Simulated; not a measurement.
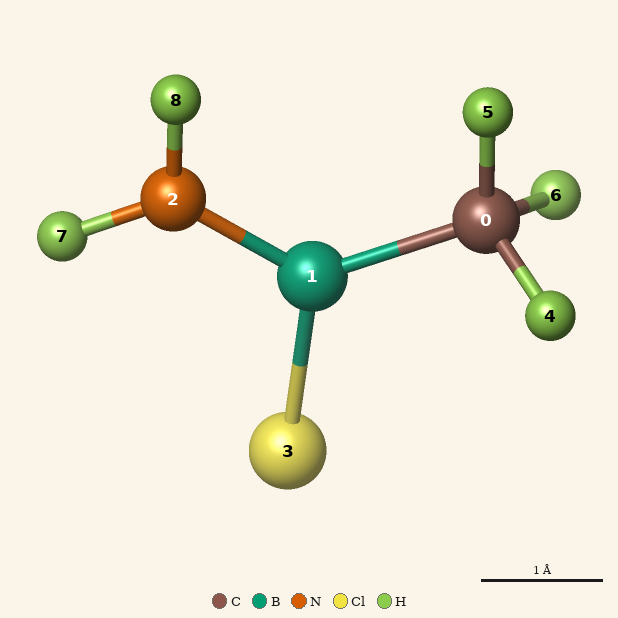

The picture shows the input geometry. Atoms are numbered from 0, in the order of the input.

Input file:

```yaml
crystal:
  periodic: [false, false, false]
  atoms:
    - {symbol: C, position_ang: [0.142490, 0.994888, -0.646228]}
    - {symbol: B, position_ang: [-0.222491, -0.435608, -0.132379]}
    - {symbol: N, position_ang: [0.119054, -0.919610, 1.123970]}
    - {symbol: Cl, position_ang: [-1.133550, -1.536476, -1.204240]}
    - {symbol: H, position_ang: [0.740451, 0.930341, -1.559903]}
    - {symbol: H, position_ang: [0.698520, 1.586397, 0.084992]}
    - {symbol: H, position_ang: [-0.763567, 1.545984, -0.914302]}
    - {symbol: H, position_ang: [-0.123401, -1.842927, 1.439550]}
    - {symbol: H, position_ang: [0.630995, -0.369491, 1.791439]}
basis:
  gaussian: {orbitals: def2-SVP}
hamiltonian: {xc: {name: PBE}}
md: {timestep: 2 fs, n_steps: 30, ensemble: nve, temperature: 700, initial_velocities: maxwell_boltzmann, seed: 397}
```

It was started with:

```sh
dft run in.yaml --threads 2 --pin off --events-out ev --progress --plain --max-ram 32768MiB --backend cpu
```

What the program printed (its end):

```
mean field -15793.88318178 eV, -580.4145014518 hartree, gradient 9.2e-6 eV, S^2 0.000000; 1 other end points of the search recorded, 0 dependent functions left out
the calculation of the forces begins
reference -15793.88321201 eV, -580.4145025627 hartree; 20, 20 occupied and 65, 65 virtual orbitals, 969 factors
md step    30: t =    60.00 fs  T =   290.6 K  F+E_penalty+E_count = -15793.88318178 eV  E_kin = 0.262919 eV  conserved = -15793.62026325 eV  (28 SCF iters)
Total energy: -15793.88321201 eV, -580.4145025627 hartree
Atom 0 at     0.141923     1.013577    -0.647701 Å, force     1.171407    -1.112524     0.652951 eV/Å
Atom 1 at    -0.253923    -0.433714    -0.183184 Å, force     1.585177    -0.340670     2.808512 eV/Å
Atom 2 at     0.179380    -0.948145     1.143427 Å, force    -1.126782     1.275249    -5.091829 eV/Å
Atom 3 at    -1.141460    -1.531923    -1.197137 Å, force    -0.629397    -0.694488    -0.706201 eV/Å
Atom 4 at     1.030006     0.909201    -1.342487 Å, force    -0.479172     0.392885     0.466297 eV/Å
Atom 5 at     0.361247     1.611466     0.270582 Å, force     0.122015     0.185714    -0.590932 eV/Å
Atom 6 at    -0.699171     1.380765    -1.194686 Å, force    -0.889120     0.947219    -0.764879 eV/Å
Atom 7 at    -0.279654    -1.773891     1.400660 Å, force    -0.534006    -1.671669     1.308027 eV/Å
Atom 8 at     0.554328    -0.283838     1.749949 Å, force     0.779878     1.018283     1.918054 eV/Å
Dipole moment:     0.097251     0.114530     0.353674 e Å
```

The run converged.

Time and hardware: the run behind this (9 atoms in its input) took 25 s of wall time on 2 threads of AMD EPYC 7R13. The host was shared with other jobs. The program was a development build.
